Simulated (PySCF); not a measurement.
# C₄H₆ClGa: NMR shifts at several levels of theory, part 2 of 2

PySCF 2.14.0. Atoms count from 0.

### 9 Shielding tensors: LC-wPBE/pcSseg-1

Job settings and geometry (Å):

```
{"job": {"kind": "nmr", "xc": "LC-wPBE", "basis": "pcSseg-1", "pop": false}, "charge": 0, "multiplicity": 1}
Cl     1.846429    -1.394222     1.565827
C      0.761429    -0.672381     0.414899
C     -0.590632    -0.785571     0.582922
C     -1.494574    -0.057083    -0.354279
Ga    -0.183028     1.450473    -0.190648
C      1.319239     0.185114    -0.661731
H     -0.980861    -1.320164     1.454038
H     -2.519001     0.046353     0.021281
H     -1.502509    -0.452923    -1.380777
H     -0.166376     2.726383     0.707911
H      2.362855     0.468830    -0.488876
H      1.188093    -0.227165    -1.673090
```

Level: GIAO LC-wPBE/pcSseg-1 NMR shielding, non-relativistic, gas phase.

Output:

```text
coarse grid: 49288 points
cycle   1  E = -2540.2319452230  dE =  5.091e-01  |g| = 1.017e+00  |ddm| = 3.330e+00
cycle   2  E = -2540.2471137888  dE = -1.517e-02  |g| = 9.958e-01  |ddm| = 9.817e-01
cycle   3  E = -2540.3325820295  dE = -8.547e-02  |g| = 6.937e-02  |ddm| = 4.937e-01
cycle   4  E = -2540.3335436147  dE = -9.616e-04  |g| = 1.996e-02  |ddm| = 9.514e-02
cycle   5  E = -2540.3336737420  dE = -1.301e-04  |g| = 7.967e-03  |ddm| = 3.525e-02
cycle   6  E = -2540.3336998976  dE = -2.616e-05  |g| = 2.578e-03  |ddm| = 1.654e-02
cycle   7  E = -2540.3337025538  dE = -2.656e-06  |g| = 8.819e-04  |ddm| = 4.770e-03
final grid: 102104 points
cycle   8  E = -2540.3336902075  dE = -5.063e-07  |g| = 8.671e-04  |ddm| = 2.440e-03
cycle   9  E = -2540.3336902913  dE = -8.375e-08  |g| = 8.841e-04  |ddm| = 1.503e-03
cycle  10  E = -2540.3336904591  dE = -1.679e-07  |g| = 1.216e-04  |ddm| = 6.874e-04
cycle  11  E = -2540.3336904786  dE = -1.947e-08  |g| = 5.743e-05  |ddm| = 4.852e-04
cycle  12  E = -2540.3336904802  dE = -1.603e-09  |g| = 1.285e-05  |ddm| = 1.227e-04
cycle  13  E = -2540.3336904803  dE = -9.550e-11  |g| = 6.440e-06  |ddm| = 3.194e-05
converged SCF energy = -2540.3336904803

GIAO shielding tensors (ppm)
atom      isotropic    diamagn.    paramagn.     s11        s22        s33       span
  0 Cl     700.572    1146.755    -446.183    489.874    580.891   1030.951    541.077
  1 C       43.624     256.478    -212.855    -74.611     85.097    120.385    194.996
  2 C       57.229     254.650    -197.421    -59.509     76.960    154.236    213.745
  3 C      169.295     250.897     -81.602    153.878    168.807    185.200     31.322
  4 Ga    1502.013    2637.835   -1135.823   1237.137   1351.899   1917.002    679.865
  5 C      163.763     249.477     -85.714    150.949    156.040    184.300     33.351
  6 H       24.853      31.262      -6.409     21.176     24.582     28.802      7.625
  7 H       29.888      29.536       0.352     25.015     26.360     38.288     13.273
  8 H       30.078      29.599       0.479     24.626     26.363     39.244     14.618
  9 H       27.113      27.295      -0.181     20.372     20.862     40.106     19.734
 10 H       29.816      29.679       0.136     24.638     28.176     36.633     11.995
 11 H       29.718      29.155       0.563     24.980     25.912     38.261     13.280
```

Run time: 35 s. Hardware: 1 thread of Arm Neoverse V1, shared host; peak memory 0.94 GiB.

This run: δ C1 144.9, C2 131.3, C5 24.8, C3 19.3, H6 6.47, H9 4.21 ppm.

### 10 NMR shieldings: PBE0/6-31G

Same as in step 9 but for these lines:

```diff
@@ -1,2 +1,2 @@
-{"job": {"kind": "nmr", "xc": "LC-wPBE", "basis": "pcSseg-1", "pop": false}, "charge": 0, "multiplicity": 1}
+{"job": {"kind": "nmr", "xc": "PBE0", "basis": "6-31G", "pop": true}, "charge": 0, "multiplicity": 1}
 Cl     1.846429    -1.394222     1.565827
```

With the program's defaults for keys left out, this is: GIAO PBE0/6-31G NMR shielding, non-relativistic, gas phase.

Output:

```text
coarse grid: 49288 points
cycle   1  E = -2539.9996115178  dE =  3.216e-01  |g| = 4.160e-01  |ddm| = 3.531e+00
cycle   2  E = -2539.9690441181  dE =  3.057e-02  |g| = 5.412e-01  |ddm| = 1.079e+00
cycle   3  E = -2540.0476448038  dE = -7.860e-02  |g| = 7.383e-02  |ddm| = 6.117e-01
cycle   4  E = -2540.0490256933  dE = -1.381e-03  |g| = 3.192e-02  |ddm| = 1.349e-01
cycle   5  E = -2540.0492991742  dE = -2.735e-04  |g| = 7.906e-03  |ddm| = 4.450e-02
cycle   6  E = -2540.0493154978  dE = -1.632e-05  |g| = 1.665e-03  |ddm| = 1.347e-02
cycle   7  E = -2540.0493161654  dE = -6.676e-07  |g| = 5.896e-04  |ddm| = 2.450e-03
final grid: 102104 points
cycle   8  E = -2540.0493388894  dE =  8.924e-08  |g| = 8.321e-04  |ddm| = 2.481e-03
cycle   9  E = -2540.0493386560  dE =  2.334e-07  |g| = 1.204e-03  |ddm| = 3.096e-03
cycle  10  E = -2540.0493391048  dE = -4.488e-07  |g| = 5.357e-05  |ddm| = 1.814e-03
cycle  11  E = -2540.0493391053  dE = -5.084e-10  |g| = 5.660e-06  |ddm| = 6.144e-05
converged SCF energy = -2540.0493391053

GIAO shielding tensors (ppm)
atom      isotropic    diamagn.    paramagn.     s11        s22        s33       span
  0 Cl     728.360    1145.047    -416.687    524.227    634.405   1026.448    502.220
  1 C       64.910     263.310    -198.401    -28.594     97.313    126.011    154.605
  2 C       82.606     257.654    -175.048    -12.422     98.271    161.968    174.390
  3 C      176.435     249.642     -73.207    159.235    176.979    193.091     33.856
  4 Ga    1827.344    2632.147    -804.804   1601.530   1718.271   2162.230    560.700
  5 C      170.935     250.158     -79.223    155.336    166.202    191.267     35.931
  6 H       26.340      30.725      -4.386     22.991     26.357     29.672      6.681
  7 H       30.968      30.290       0.678     25.908     27.668     39.327     13.419
  8 H       30.794      30.092       0.701     25.694     26.880     39.807     14.113
  9 H       27.654      28.550      -0.896     20.993     21.384     40.586     19.593
 10 H       30.916      30.739       0.178     25.591     29.281     37.878     12.287
 11 H       30.500      30.234       0.266     25.938     26.434     39.126     13.188
```

It took 10 s on 1 thread of Arm Neoverse V1, shared host; peak memory 0.54 GiB.

Key values: δ C1 134.6, C2 116.9, C5 28.6, C3 23.1, H6 6.27, H9 4.96 ppm.

### 11 Comparing the runs: NMR shifts

Shifts (ppm) of some atoms, chosen among heavy atoms and hydrogens apart, means over like atoms, with basis size and wall time:

```csv
run,C1,C2,C3,H9,H7,Cl0,Ga4,functions,time
PBE0/pcSseg-1,143.0,125.5,23.8,4.22,1.53,271,174,163,19 s
mPW1PW91/pcSseg-1,143.2,125.7,24.0,4.21,1.53,269,172,163,19 s
WP04/pcSseg-1,146.6,127.4,26.8,3.71,1.47,261,131,163,19 s
B97-2/pcSseg-1,140.2,122.8,24.0,4.17,1.53,264,166,163,20 s
BHandHLYP/pcSseg-1,145.6,128.7,20.2,4.05,1.35,245,166,163,19 s
CAM-B3LYP/pcSseg-1,146.8,129.1,22.4,4.29,1.41,265,195,163,26 s
wB97X-D/pcSseg-1,143.7,127.0,22.1,4.28,1.44,258,194,163,27 s
LC-wPBE/pcSseg-1,144.9,131.3,19.3,4.21,1.34,247,204,163,35 s
PBE0/6-31G,134.6,116.9,23.1,4.96,1.73,203,215,88,10 s
```

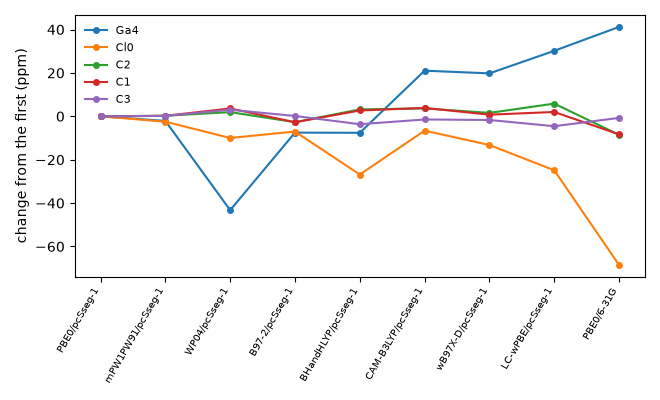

How five of the tabulated atoms move from run to run.

### 12 Outcome

What follows sums up all 2 parts.

| quantity | value |
| --- | --- |
| ¹³C shifts against TMS (PBE0/pcSseg-1) | 143.0, 125.5, 28.4, 23.8 ppm |
| ¹H shifts against TMS (PBE0/pcSseg-1, means over atoms taken as alike) | 6.46, 4.22, 1.74, 1.53 ppm |
| ³⁵Cl shifts against HCl (PBE0/pcSseg-1) | 271 ppm |
| ⁷¹Ga shifts against GaH4- (PBE0/pcSseg-1) | 174 ppm |
| range of the shift of Ga4 | 131 to 215 ppm |

What this shows: Single values in the summary come from the first sound run of each kind (PBE0/pcSseg-1), which need not be the best level. H6 (hydrogen on an alkene CH) lies farthest downfield among hydrogen, at 6.46 ppm; olefinic region. At PBE0/pcSseg-1: The widest tensor belongs to Ga4: span 713 ppm, with a paramagnetic part of -1102 ppm. In ppm, Ga4 moves most: its shift spreads over 84 ppm, from 131 (WP04/pcSseg-1) to 215 (PBE0/6-31G). Spin-orbit coupling is left out, which matters for shieldings and couplings at and beside the heavy atoms.
